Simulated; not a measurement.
# 5-layer antimonene (AA') in a perpendicular field

Wanted: the out-of-plane response of the 5-layer antimonene (AA'). A positive field points along +c.

Main program and level: unnamed code; plane-wave DFT, PBE-D3(BJ), built-in PAW.

## 1. Starting point

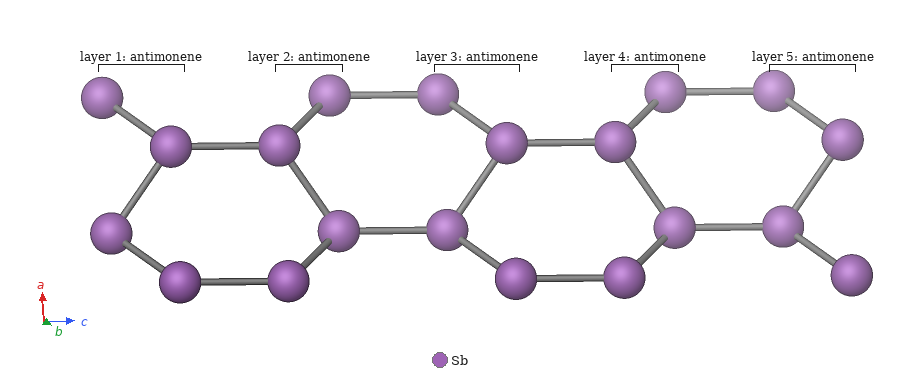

Start, viewed from the side, with the c axis across the page; antimony purple. 2×1×1 cells are drawn.

The cell holds 10 atoms: 10 Sb. Cell: a = 4.120 Å, b = 4.120 Å, c = 71.550 Å, α = 90.0°, β = 90.0°, γ = 120.0°. Regions: layer 1: antimonene, 2 atoms (2 Sb); layer 2: antimonene, 2 atoms (2 Sb); layer 3: antimonene, 2 atoms (2 Sb); layer 4: antimonene, 2 atoms (2 Sb); layer 5: antimonene, 2 atoms (2 Sb). Vacuum lies along c.

## 2. Relaxing the slab

The starting cell is a guess, so the in-plane lattice and the atoms are relaxed first, with the slab cut off from its images along the normal.

input.yaml reads:

```yaml
crystal:
  lattice:
    - [4.12, 0.0, 0.0]
    - [-2.06, 3.5680246636, 0.0]
    - [0.0, 0.0, 71.5500000036]
  atoms:
    - { symbol: Sb, position: [0.6666666667, 0.3333333333, 0.358490566] }
    - { symbol: Sb, position: [0.3333333333, 0.6666666667, 0.3815513627] }
    - { symbol: Sb, position: [0.3333333333, 0.6666666667, 0.4234800839] }
    - { symbol: Sb, position: [0.6666666667, 0.3333333333, 0.4465408805] }
    - { symbol: Sb, position: [0.6666666667, 0.3333333333, 0.4884696017] }
    - { symbol: Sb, position: [0.3333333333, 0.6666666667, 0.5115303983] }
    - { symbol: Sb, position: [0.3333333333, 0.6666666667, 0.5534591195] }
    - { symbol: Sb, position: [0.6666666667, 0.3333333333, 0.5765199161] }
    - { symbol: Sb, position: [0.6666666667, 0.3333333333, 0.6184486373] }
    - { symbol: Sb, position: [0.3333333333, 0.6666666667, 0.641509434] }
  periodic: [true, true, false]
kpoints:
  mp_grid: { grid: [12, 12, 1] }
hamiltonian:
  xc: pbe
  dispersion: d3bj
scf:
  occupations: { method: fermi_dirac, width: 0.05 }
  convergence: { dr2_threshold: 1.0e-09 }
relax:
  f_tol: 0.004
  max_steps: 90
  cell: {}
output:
  write_potential: true
  write_density: true
  volumetric_format: npy
```

The run is started by

```
dft run input.yaml --threads 4 --pin off --max-ram 16384MiB --backend cpu --events-out ev --progress --plain --runs-dir out
```

Numbers of over 12 decimals in the logs are rounded to 6 here.

Log:

```text
Warning: relax.cell: scf.convergence.dr2_threshold = 1e-9 eV is looser than the 1.09282152812e-10 eV advised for a relaxation that steers and ends on the stress (1e-10 eV for each atom of the cell: 10, times the square of relax.cell.stress_2d_tol = 0.05 N/m over 30.3 Å (the atoms' height at the walk's start and 5 Å past either face), 1.653e-2 GPa, over a crystal's default 0.05). What an SCF threshold leaves in a stress goes as its square root, and in the free energy as the threshold itself, and one threshold admits the most on a small cell: [figures from the program's tests cut] Set scf.convergence.dr2_threshold to 1.09282152812e-10 eV or tighter. [rest of the remark cut]
Engine: dft, aarch64-unknown-linux-gnu
Pseudopotentials: kind: paw
Pseudopotential: Sb, paw, valence charge 15, recommended cutoff 420 eV (normal), Sb.paw
Functional definition: PBE
  parameter kappa = 0.804
  parameter beta = 0.066725
  exchange = pbe_x(kappa = kappa, mu = beta*pi^2/3)
  correlation = pbe_c(beta = beta)
Crystal: 10 atoms, lattice volume = 1051.804 Å³
Basis set: ecut = 420 eV, 20351 PW (Γ), exchange–correlation on 60×60×960 points (8 copies of the dense FFT grid, shifted against one another)
Bands: 90, of which v1, the nominal top of the filled ones, is band 75 counted from 1 (74 counted from 0)
Symmetry: 12 space group operations
Space group: P-3m1 (ITA 164), of the structure as read, at distance tolerance 1.0e-4 Å
k-points: 19 of 144
Non-local potential: Sb, projectors of the file, l = 0: 2, l = 1: 2, l = 2: 2, l = 3: 2
PAW form: soft (Blöchl's): semilocal exchange-correlation on the pseudo side does not see the compensation charge
PAW one-centre angular grid: Sb, 590 points (default); XC on 64 Gauss nodes
Initial density: superposition of atomic densities (neutral atoms: chi_scale 0, normalization atom), corrected by the library's trained network
Initial wavefunctions: pseudopotential atomic-orbital guess
Functional: x = pbe(κ = 0.804, μ = 0.219515), c = pbe(β = 0.066725)
SCF iter   1: F=—  HF=-64846.428360 eV  |F-HF|=—  |Δ(HF+E_count)|=         —  Δρ=1.52e-3  dr2=8.96e-1  ethr=1.77e-3  ⟨swp⟩=11.8  Hψ=9451  notcnv=0  defer=28
preconditioner: auto → LDOS  [metal: Δε(μ)=0.050 eV  Ē_g=7.522 eV  σ=0.050 eV  W_gap=0.24  n_scr=170 (ndim 8)  ℏωp=8.1 eV  f_vac=0.663  D(μ)=5.09/eV (n_scr^D=20)  β→1.0]
SCF iter   2: F=—  HF=-64846.396093 eV  |F-HF|=—  |Δ(HF+E_count)|=   3.23e-2  Δρ=6.81e-4  dr2=2.58e-2  ethr=5.97e-4  ⟨swp⟩=2.4  Hψ=2271  notcnv=0  defer=83
SCF iter   3: F=—  HF=-64846.392905 eV  |F-HF|=—  |Δ(HF+E_count)|=   3.19e-3  Δρ=4.69e-4  dr2=1.22e-2  ethr=1.72e-5  ⟨swp⟩=3.0  Hψ=3620  notcnv=0  defer=83
SCF iter   4: F=—  HF=-64846.391909 eV  |F-HF|=—  |Δ(HF+E_count)|=   9.96e-4  Δρ=1.39e-4  dr2=3.20e-4  ethr=8.12e-6  ⟨swp⟩=2.5  Hψ=3148  notcnv=0  defer=83
SCF iter   5: F=—  HF=-64846.391820 eV  |F-HF|=—  |Δ(HF+E_count)|=   8.89e-5  Δρ=4.28e-5  dr2=5.41e-5  ethr=2.13e-7  ⟨swp⟩=3.0  Hψ=3554  notcnv=0  defer=83
SCF iter   6: F=—  HF=-64846.391821 eV  |F-HF|=—  |Δ(HF+E_count)|=   1.01e-6  Δρ=1.33e-5  dr2=7.09e-6  ethr=3.61e-8  ⟨swp⟩=3.1  Hψ=3199  notcnv=0  defer=83
SCF iter   7: F=—  HF=-64846.391907 eV  |F-HF|=—  |Δ(HF+E_count)|=   8.62e-5  Δρ=4.55e-6  dr2=3.43e-7  ethr=4.73e-9  ⟨swp⟩=2.7  Hψ=3182  notcnv=0  defer=83
SCF iter   8: F=—  HF=-64846.391907 eV  |F-HF|=—  |Δ(HF+E_count)|=  3.78e-10  Δρ=1.11e-6  dr2=2.39e-8  ethr=2.29e-10  ⟨swp⟩=3.0  Hψ=3505  notcnv=0  defer=83
SCF iter   9: F=—  HF=-64846.391907 eV  |F-HF|=—  |Δ(HF+E_count)|=   7.88e-8  Δρ=3.74e-7  dr2=2.52e-9  ethr=1.59e-11  ⟨swp⟩=3.0  Hψ=3492  notcnv=0  defer=83
SCF iter  10: F=-64846.391907 eV  HF=-64846.391907 eV  |F-HF|=2.68e-9  |Δ(HF+E_count)|=   9.91e-9  Δρ=1.06e-7  dr2=2.27e-10  ethr=1.00e-12  ⟨swp⟩=11.2  Hψ=11598  notcnv=0
SCF 1 converged in 10 iterations: F = -64846.391907 eV  dr2 = 2.27e-10
  greatest PAW one-centre occupation: 0.996 electrons in one spin orbital (limit 2), on the Sb atom at site 7 (counted from 0), in its partial waves of l = 2
relax step   1: F+E_penalty+E_count = -64846.39190721 eV  Δ(F+E_penalty+E_count) = +0.000e0 eV  max|allowed force component| = 7.448e-1 eV/Å  Δτ_max = 0.0000 Å  P = -0.109 N/m  Ω = 1051.804 Å³  fix = [c, alpha, beta]  reactions: c -0.000 N/m  (10 SCF iters, accepted)
Crystal: 10 atoms, lattice volume = 1056.618 Å³
Basis set: ecut = 420 eV, 20387 PW (Γ), exchange–correlation on 60×60×960 points (8 copies of the dense FFT grid, shifted against one another)
Initial density: handed on by an earlier stage of this run
Initial wavefunctions: those handed on with the density
iter 1 solved again at ethr=5.98e-5 eV; its pass at ethr=3.10e-3 eV (dr2=8.97e-2 eV) is discarded
SCF iter   1: F=—  HF=-64846.603780 eV  |F-HF|=—  |Δ(HF+E_count)|=         —  Δρ=2.81e-3  dr2=9.16e-2  ethr=5.98e-5  ⟨swp⟩=3.9  Hψ=8325  notcnv=0  defer=2
preconditioner: auto → LDOS  [metal: Δε(μ)=0.044 eV  Ē_g=7.526 eV  σ=0.050 eV  W_gap=0.21  n_scr=170 (ndim 8)  ℏωp=8.1 eV  f_vac=0.658  D(μ)=4.95/eV (n_scr^D=20)  β→1.0]
SCF iter   2: F=—  HF=-64846.601951 eV  |F-HF|=—  |Δ(HF+E_count)|=   1.83e-3  Δρ=6.47e-4  dr2=1.52e-2  ethr=5.98e-5  ⟨swp⟩=3.3  Hψ=2557  notcnv=0
SCF iter   3: F=—  HF=-64846.599817 eV  |F-HF|=—  |Δ(HF+E_count)|=   2.13e-3  Δρ=4.02e-4  dr2=5.95e-3  ethr=1.01e-5  ⟨swp⟩=3.0  Hψ=3836  notcnv=0
SCF iter   4: F=—  HF=-64846.599011 eV  |F-HF|=—  |Δ(HF+E_count)|=   8.06e-4  Δρ=1.22e-4  dr2=7.65e-4  ethr=3.97e-6  ⟨swp⟩=2.1  Hψ=2792  notcnv=0
SCF iter   5: F=—  HF=-64846.598951 eV  |F-HF|=—  |Δ(HF+E_count)|=   5.99e-5  Δρ=4.59e-5  dr2=1.02e-4  ethr=5.10e-7  ⟨swp⟩=2.1  Hψ=2318  notcnv=0
SCF iter   6: F=—  HF=-64846.598940 eV  |F-HF|=—  |Δ(HF+E_count)|=   1.06e-5  Δρ=8.64e-6  dr2=3.03e-6  ethr=6.80e-8  ⟨swp⟩=2.7  Hψ=2929  notcnv=0
SCF iter   7: F=—  HF=-64846.599038 eV  |F-HF|=—  |Δ(HF+E_count)|=   9.73e-5  Δρ=4.19e-6  dr2=4.85e-7  ethr=2.02e-9  ⟨swp⟩=3.0  Hψ=3541  notcnv=0
SCF iter   8: F=—  HF=-64846.599038 eV  |F-HF|=—  |Δ(HF+E_count)|=   2.45e-7  Δρ=1.10e-6  dr2=1.84e-8  ethr=3.23e-10  ⟨swp⟩=2.9  Hψ=3201  notcnv=0
SCF iter   9: F=—  HF=-64846.599038 eV  |F-HF|=—  |Δ(HF+E_count)|=   7.36e-8  Δρ=3.98e-7  dr2=2.81e-9  ethr=1.23e-11  ⟨swp⟩=3.1  Hψ=3701  notcnv=0  defer=2
SCF iter  10: F=-64846.599038 eV  HF=-64846.599038 eV  |F-HF|=3.03e-9  |Δ(HF+E_count)|=   3.73e-9  Δρ=1.21e-7  dr2=2.18e-10  ethr=1.00e-12  ⟨swp⟩=11.7  Hψ=11571  notcnv=0
SCF 2 converged in 10 iterations: F = -64846.599038 eV  dr2 = 2.18e-10
[...]
relax step  10: F+E_penalty+E_count = -64847.10315685 eV  Δ(F+E_penalty+E_count) = -3.279e-2 eV  max|allowed force component| = 6.118e-2 eV/Å  Δτ_max = 0.1916 Å  P = -0.640 N/m  Ω = 1037.592 Å³  energy of the carried Pulay correction = +8.289e-4 eV  fix = [c, alpha, beta]  reactions: c -0.000 N/m  (11 SCF iters, accepted)
relax step  11: F+E_penalty+E_count = -64847.11987277 eV  Δ(F+E_penalty+E_count) = -1.672e-2 eV  max|allowed force component| = 6.661e-2 eV/Å  Δτ_max = 0.1925 Å  P = -0.616 N/m  Ω = 1032.670 Å³  energy of the carried Pulay correction = +1.119e-3 eV  fix = [c, alpha, beta]  reactions: c -0.000 N/m  (10 SCF iters, accepted)
relax step  12: F+E_penalty+E_count = -64847.12791104 eV  Δ(F+E_penalty+E_count) = -8.038e-3 eV  max|allowed force component| = 1.170e-2 eV/Å  Δτ_max = 0.1947 Å  P = -0.153 N/m  Ω = 1026.228 Å³  energy of the carried Pulay correction = +1.500e-3 eV  fix = [c, alpha, beta]  reactions: c -0.000 N/m  (11 SCF iters, accepted)
relax step  13: F+E_penalty+E_count = -64847.12808056 eV  Δ(F+E_penalty+E_count) = -1.695e-4 eV  max|allowed force component| = 9.884e-3 eV/Å  Δτ_max = 0.0087 Å  P = -0.013 N/m  Ω = 1024.499 Å³  energy of the carried Pulay correction = +1.603e-3 eV  fix = [c, alpha, beta]  reactions: c -0.000 N/m  (8 SCF iters, accepted)
relax step  14: F+E_penalty+E_count = -64847.12815262 eV  Δ(F+E_penalty+E_count) = -7.206e-5 eV  max|allowed force component| = 9.251e-4 eV/Å  Δτ_max = 0.0086 Å  P = -0.001 N/m  Ω = 1024.544 Å³  energy of the carried Pulay correction = +1.600e-3 eV  fix = [c, alpha, beta]  reactions: c -0.000 N/m  (9 SCF iters, accepted)
Initial wavefunctions: pseudopotential atomic-orbital guess (no wavefunctions were taken with the density)
iter 1 solved again at ethr=4.44e-7 eV; its pass at ethr=3.10e-3 eV (dr2=6.66e-4 eV) is discarded
SCF iter   1: F=—  HF=-64847.126355 eV  |F-HF|=—  |Δ(HF+E_count)|=         —  Δρ=1.37e-5  dr2=2.49e-7  ethr=4.44e-7  ⟨swp⟩=5.3  Hψ=14906  notcnv=0
eigensolver tolerance schedule: the retry pair's looser diagonalisation over-reported the residual by 2671.70 of it (diagonalisation noise at 0.62 of the residual, at the tolerance the schedule requests for it); recorded, not acted on — ethr = c·dr2/N_el stays at c = 1.0e-1
SCF iter   2: F=—  HF=-64847.126477 eV  |F-HF|=—  |Δ(HF+E_count)|=   1.22e-4  Δρ=1.93e-6  dr2=8.44e-8  ethr=1.66e-10  ⟨swp⟩=5.1  Hψ=5316  notcnv=0
SCF iter   3: F=—  HF=-64847.126477 eV  |F-HF|=—  |Δ(HF+E_count)|=   1.74e-8  Δρ=1.27e-6  dr2=3.31e-8  ethr=5.63e-11  ⟨swp⟩=3.0  Hψ=3512  notcnv=0
SCF iter   4: F=—  HF=-64847.126477 eV  |F-HF|=—  |Δ(HF+E_count)|=   6.21e-9  Δρ=2.90e-7  dr2=2.41e-9  ethr=2.21e-11  ⟨swp⟩=2.9  Hψ=3311  notcnv=0
SCF iter   5: F=—  HF=-64847.126477 eV  |F-HF|=—  |Δ(HF+E_count)|=  4.58e-10  Δρ=1.99e-7  dr2=5.10e-9  ethr=1.00e-12  ⟨swp⟩=16.6  Hψ=13827  notcnv=0
SCF iter   6: F=-64847.126477 eV  HF=-64847.126477 eV  |F-HF|=2.36e-9  |Δ(HF+E_count)|=  6.69e-10  Δρ=8.63e-8  dr2=5.95e-10  ethr=1.00e-12  ⟨swp⟩=7.8  Hψ=9863  notcnv=0
SCF 15 converged in 6 iterations: F = -64847.126477 eV  dr2 = 5.95e-10
relax step  15: F+E_penalty+E_count = -64847.12647707 eV  Δ(F+E_penalty+E_count) = +1.676e-3 eV  max|allowed force component| = 8.560e-4 eV/Å  Δτ_max = 0.0000 Å  P = +0.005 N/m  Ω = 1024.544 Å³  fix = [c, alpha, beta]  reactions: c +0.000 N/m  stress off target by 5.41e-3 N/m on what of the cell is left free  SCF on the basis re-selected at this cell (its energy is not comparable with the rows above)  (6 SCF iters)
basis re-selected at this cell: Δ(F+E_penalty+E_count) = +1.676e-3 eV, ΔP = +0.006 N/m vs the last step (what re-selecting the basis moved, of the pressure what is left beyond the Pulay correction that the steps carried, after the strain that the cell walked since its last selection, with what the two solves' SCF thresholds leave and, on support functions, any second-order correction that the steps lacked; it is no m [...]
WARN: The output density's exchange-correlation potential varies sharply where the density is thin. Do not read a vacuum level from v_tot or v_xc, or from such a field of the output density. On a cell that repeats whose density bears no net charge and no dipole along the vacuum's axis use v_es (v_loc + v_h of the components); under efield.dipole_correction with no amplitude use v_es + v_field, which holds any externa [...]
SCF converged after 6 iterations
Free energy (F): -64847.126477 eV
Harris-Foulkes:  -64847.126477 eV  (|F-HF|=2.36e-9)
Internal energy: -64847.124975 eV  (E = F + TS)
E sigma→0 (E₀):  -64847.125726 eV
Entropy (-TS):   -0.001502 eV (-0.150 meV/atom)
Fermi energy:    -4.191093 eV
--- Per-component energies (eV) ---
  E_band       = -3792.184398
  E_kinetic    = 2066.577649
  E_local      = -1239700.459043  (includes V_loc(G=0)·N_el)
  E_nonlocal   = 3621.236233
  E_hartree    = 618059.895657
  E_xc         = -1380.832610
  E_vxc        = -956.947101  (∫ρ·V_xc dr)
  E_paw        = -45752.273681  (= ΣΔE_a)
  E_vpaw       = -4942.391518  (= ΣTr[D̂ρ^β])
  E_aug_tail   = -0.000016  (compensation charges beyond the density's cutoff)
  E_ewald      = 598241.890637
  E_disp       = -3.159800  (pairwise vdW)
  E_smearing   = -0.001502  (= −TS)
  E_closure    = 0.000000  (closes the sum)
  Σ components = -64847.126477   (vs F -64847.126477, Δ=0.00e0)
--- Forces (eV/Å), atoms counted from 1 ---
  atom   1  Sb     0.00000000     0.00000000     0.00027341
  atom   2  Sb     0.00000000    -0.00000000    -0.00085599
  atom   3  Sb     0.00000000    -0.00000000     0.00080914
  atom   4  Sb     0.00000000     0.00000000     0.00022266
  atom   5  Sb    -0.00000000     0.00000000    -0.00038463
  atom   6  Sb     0.00000000    -0.00000000     0.00038463
  atom   7  Sb     0.00000000    -0.00000000    -0.00022266
  atom   8  Sb     0.00000000     0.00000000    -0.00080914
  atom   9  Sb     0.00000000     0.00000000     0.00085599
  atom  10  Sb     0.00000000    -0.00000000    -0.00027341
  max |Σ_I F_I| component: 1.39e-17 eV/Å
--- 2D stress c σ (N/m, compression-positive) ---
        0.005411       0.000000       0.000000
        0.000000       0.005411       0.000000
        0.000000       0.000000       0.000000
  P = ½ c Tr σ = 0.0054 N/m
--- Band table (eV; the first three rows and the last of 19) ---
  k-point 0: bands = [... 71 lower, -4.6924, -4.6779, -4.6779, -4.4594, -3.2860, -3.0535, -2.8376, -2.6944, ... 11 higher]
  k-point 1: bands = [... 71 lower, -4.8814, -4.8712, -4.8568, -4.4123, -2.7746, -2.6216, -2.4724, -2.3622, ... 11 higher]
  k-point 2: bands = [... 71 lower, -5.2660, -5.2517, -4.8764, -4.4463, -3.1907, -3.0807, -2.9483, -2.8123, ... 11 higher]
  k-point 18: bands = [... 71 lower, -6.3791, -6.3791, -6.2921, -6.2921, -3.8426, -3.6778, -3.4555, -3.2215, ... 11 higher]
  the weakly bound empty levels are not read free of the cell's end (no_gap_told)
--- Relaxed structure (14 steps of the walk, 14 accepted, 1 SCFs on fresh bases) ---
  F+E_penalty+E_count = -64847.12647707 eV   max|allowed force component| = 8.560e-4 eV/Å   (the final SCF, on the basis selected at the relaxed cell)
  cell:  # Å, volume = 1024.5436 Å³
    - [4.066260, 0.0, 0.0]
    - [-2.033130, 3.521484, 0.0]
    - [0.0, 0.0, 71.5500000036]
  atoms:
    - { symbol: Sb, position: [0.666667, 0.333333, 0.330084] }
    - { symbol: Sb, position: [0.333333, 0.666667, 0.353179] }
    - { symbol: Sb, position: [0.333333, 0.666667, 0.409385] }
    - { symbol: Sb, position: [0.666667, 0.333333, 0.432492] }
    - { symbol: Sb, position: [0.666667, 0.333333, 0.488446] }
    - { symbol: Sb, position: [0.333333, 0.666667, 0.511554] }
    - { symbol: Sb, position: [0.333333, 0.666667, 0.567508] }
    - { symbol: Sb, position: [0.666667, 0.333333, 0.590615] }
    - { symbol: Sb, position: [0.666667, 0.333333, 0.646821] }
    - { symbol: Sb, position: [0.333333, 0.666667, 0.669916] }
```

Elapsed: 7.1 min, on 4 threads of Arm Neoverse V2, shared host; peak memory 2.9 GiB; 28 min of CPU time.

Step by step:

```
step  energy less that of the first step (eV)  largest force component (eV/Å)  volume (Å³)
   1                                   0.0000                          0.7448      1051.80
   2                                  -0.2071                          0.4346      1056.62
   3                                  -0.3480                          0.2503      1057.08
   4                                  -0.4539                          0.1925      1038.98
   5                                  -0.5405                          0.1355      1041.56
   6                                  -0.6026                          0.0711      1039.24
   7                                  -0.6364                          0.0576      1037.38
   8                                  -0.6622                          0.0880      1041.21
   9                                  -0.6785                          0.2921      1035.75
  10                                  -0.7113                          0.0612      1037.59
  11                                  -0.7280                          0.0666      1032.67
  12                                  -0.7360                          0.0117      1026.23
  13                                  -0.7362                          0.0099      1024.50
  14                                  -0.7362                          0.0009      1024.54
 15*                                  -0.7346                          0.0009      1024.54
```

Relaxation steps marked * repeat the geometry before them on a plane-wave basis chosen anew for their cell, so energy and pressure can jump there.

The run keeps the 12 symmetry operations that it works with, so distortions that break them were not tested.

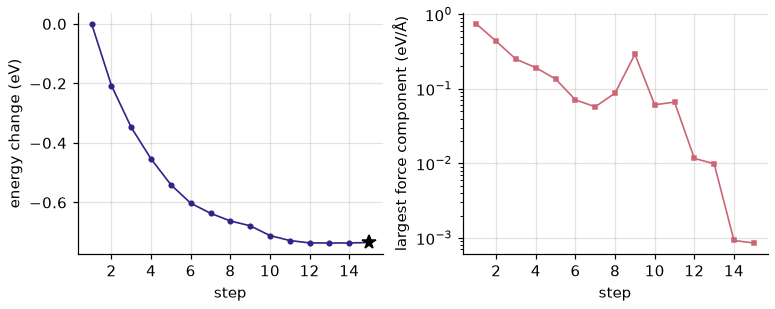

Energy and largest force along the relaxation. Stars mark steps on a basis chosen anew.

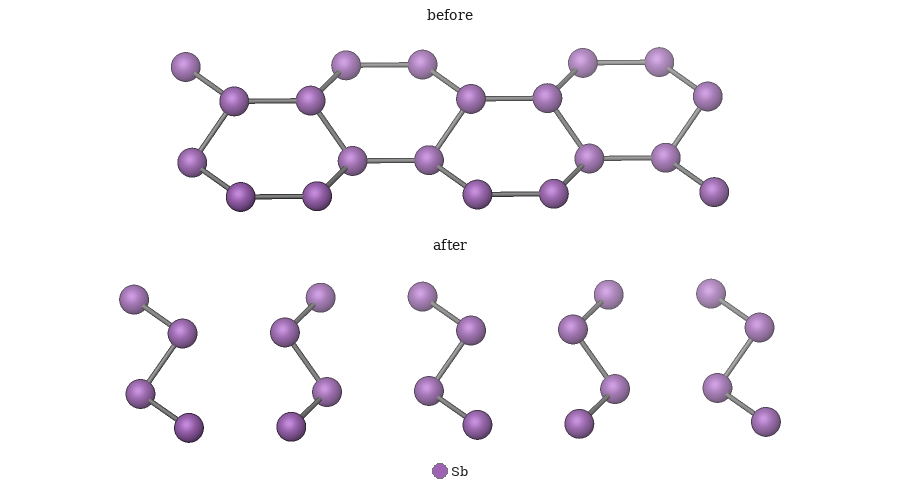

The structure before and after the relaxation, drawn at the same scale.

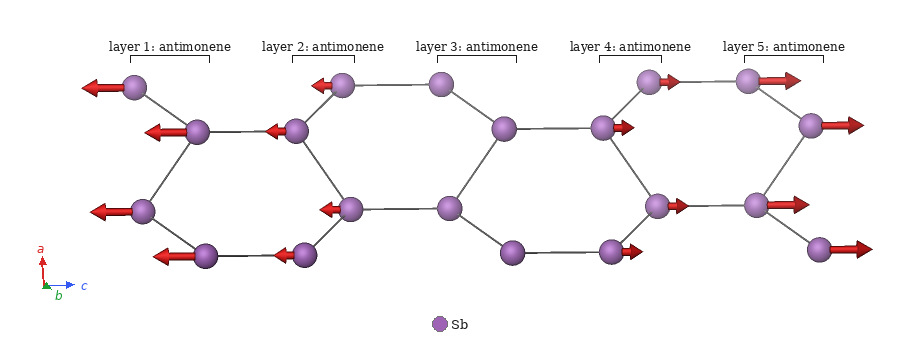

Displacements in the relaxation, scaled, measured against the changing cell; the longest in the cell stands for 2.03 Å. 2×1×1 cells are drawn.

```
cell as run  before  after  change
      a (Å)   4.120  4.066  -1.3 %
      b (Å)   4.120  4.066  -1.3 %
```

The atoms that moved most (Å, along periodic axes as changes of fractional coordinates times the final cell, across vacuum about the mean position):

```csv
atom,dx,dy,dz,length
Sb10,0.000,0.000,2.033,2.033
Sb1,0.000,0.000,-2.033,2.033
Sb2,0.000,0.000,-2.030,2.030
Sb9,0.000,0.000,2.030,2.030
Sb3,0.000,0.000,-1.009,1.009
Sb8,0.000,0.000,1.009,1.009
Sb7,0.000,0.000,1.005,1.005
Sb4,0.000,0.000,-1.005,1.005
```

Final coordinates:

```cif
data_structure
_symmetry_space_group_name_H-M 'P 1'
_symmetry_Int_Tables_number 1
_cell_length_a 4.0663
_cell_length_b 4.0663
_cell_length_c 71.5500
_cell_angle_alpha 90.000
_cell_angle_beta 90.000
_cell_angle_gamma 120.000
_cell_volume 1024.54
loop_
_atom_site_label
_atom_site_type_symbol
_atom_site_fract_x
_atom_site_fract_y
_atom_site_fract_z
_atom_site_occupancy
Sb1 Sb 0.66667 0.33333 0.33008 1
Sb2 Sb 0.33333 0.66667 0.35318 1
Sb3 Sb 0.33333 0.66667 0.40938 1
Sb4 Sb 0.66667 0.33333 0.43249 1
Sb5 Sb 0.66667 0.33333 0.48845 1
Sb6 Sb 0.33333 0.66667 0.51155 1
Sb7 Sb 0.33333 0.66667 0.56751 1
Sb8 Sb 0.66667 0.33333 0.59062 1
Sb9 Sb 0.66667 0.33333 0.64682 1
Sb10 Sb 0.33333 0.66667 0.66992 1
```

Numbers from this step:

```yaml
energy_at_zero_smearing: -64847.1257 eV
```

The lattice constant a goes from 4.120 to 4.066 Å.

[end of part 1 of 3]

[Logs are printed without paths, hosts, clocks, repeated set-up lines and the standing remarks that a program may print on its own settings, such as how far it seeks lower states.]

[Hosts, paths, dates, database ids (printed as entryN), source tags and the programs' standing remarks are cut or masked in the printed files.]

[Maps of the electrostatic potential energy from the program leave out the sawtooth potential of an applied field or a dipole correction, so their vacuum need not be flat; planar profiles and work functions include it.]
